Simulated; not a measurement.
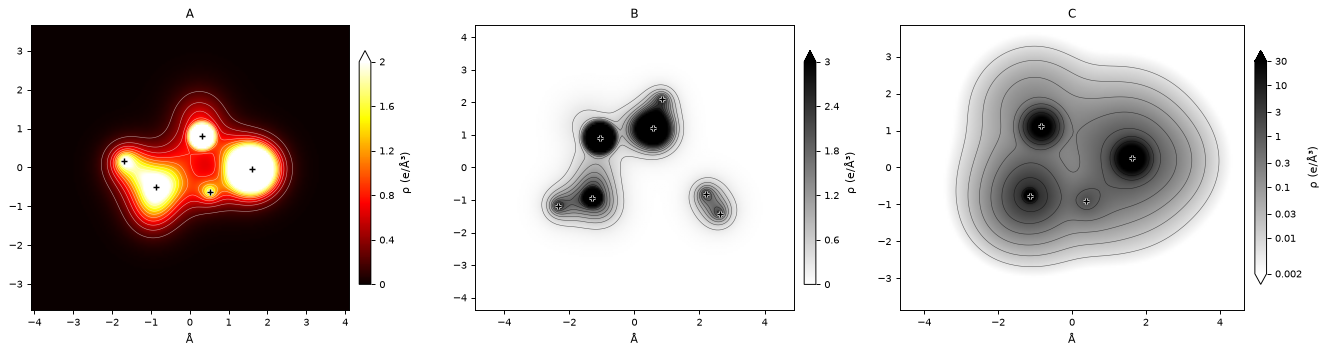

The electron density of 3 systems, each on a plane through atoms (crosses mark nuclei in the plane).

All numbers below come from RKS PBE0-D4/def2-TZVPP.

System 1: AlAsH7N, the plane of atoms N2, Al1 and As6. A transition-state structure; geometry: PBE0-D4/def2-TZVP.

```xyz
10

Al   -0.0552   -0.4210    1.2138
N     1.2994    0.5302    0.2845
H     0.2973   -1.9529    1.4322
H    -0.8841    0.4889    2.2158
H     0.3664    0.4648   -0.9320
As   -1.1774   -0.2064   -1.1205
H     1.4948    1.4859    0.5573
H     2.1840    0.0679    0.1108
H    -1.2963   -1.2342   -2.2106
H    -2.2290    0.7767   -1.5514
```

System 2: CH6OSi···H2, the plane of atoms Si1, C5 and H10. The reactant side of a reaction path; geometry: PBE0-D4/def2-TZVP; a saddle point, not a minimum.

```xyz
11

Si   -0.8934    0.4750    0.5798
O    -0.8082   -1.1660    0.3963
H    -2.1639    0.9989   -0.0006
H    -0.8836    0.8385    2.0266
C     0.5788    1.1880   -0.2939
H     1.2052   -2.2075   -0.8545
H     1.8115   -2.4440   -1.2230
H    -1.4991   -1.6961    0.7944
H     0.5639    0.9265   -1.3543
H     0.5816    2.2778   -0.2099
H     1.5072    0.8088    0.1389
```

System 3: CH5BF2O, the plane of atoms B1, O6 and H5. A transition-state structure; geometry: PBE0-D4/def2-TZVP.

```yaml
atoms:
  - { symbol: B, position_ang: [-0.0089, -0.7485, 0.3020] }
  - { symbol: C, position_ang: [0.6826, 0.7583, -0.3620] }
  - { symbol: F, position_ang: [-0.1633, -1.6596, -0.6938] }
  - { symbol: F, position_ang: [0.7280, -1.1256, 1.3600] }
  - { symbol: H, position_ang: [-0.6244, 0.5644, 0.1023] }
  - { symbol: O, position_ang: [-1.3841, -0.1815, 0.7238] }
  - { symbol: H, position_ang: [1.5143, 0.1983, -0.7945] }
  - { symbol: H, position_ang: [1.0811, 1.4437, 0.3851] }
  - { symbol: H, position_ang: [0.2532, 1.3180, -1.2004] }
  - { symbol: H, position_ang: [-2.0786, -0.5674, 0.1775] }
```

Question: Which map belongs to which system?

Answer: Panel A is system 3, CH5BF2O: the plane holds B, C, H and O. O6···H5 (1.23 Å): the density falls to about 1.1 e/Å³ on the way. Panel B is system 2, CH6OSi···H2: the plane holds Si, O, C and H. O2···H6 (2.59 Å): the density falls to about 0.04 e/Å³ on the way; a weak contact between the two molecules. Panel C is system 1, AlAsH7N: the plane holds Al, N, H and As. Al–N (1.90 Å): the density is about 0.69 e/Å³ at the midpoint.

Time and hardware: 3 timed runs behind this (PBE0-D4/def2-TZVPP; inputs of 10 to 11 atoms) took 2.1 to 5.5 s of wall time each, on 4 threads of various Arm Neoverse and Intel Xeon processors. Launch command: `dft run in.yaml --threads 4 --pin off --events-out ev --progress --plain --max-ram 9574MiB`. The hosts were shared with other jobs. The program was a development build.
